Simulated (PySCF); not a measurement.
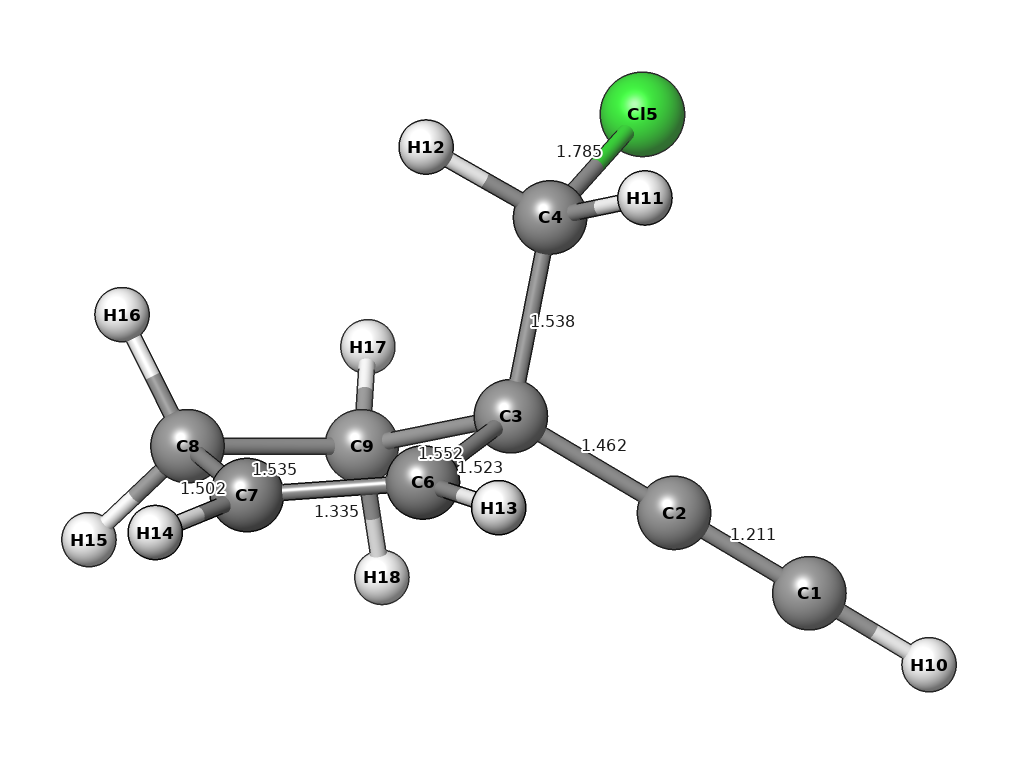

The numbers beside the sticks are distances in Å. Sticks don't show bond order. Computed geometry: PBE0-D3(BJ)/def2-SVP optimisation. No frequency run is at hand to confirm it as a minimum.

**Which of the marked bonds are single, double, triple or aromatic?**

C1–C2 triple; C2–C3 single; C3–C4 single; C3–C6 single; C3–C9 single; C4–Cl5 single; C6–C7 double; C7–C8 single; C8–C9 single.

**Write the SMILES.**

C#C[C@]1(CCl)C=CCC1

Time and hardware: the PBE0-D3(BJ)/def2-SVP geometry optimisation behind this (18 atoms in its input) needed 3.4 min on one thread (processor not recorded).
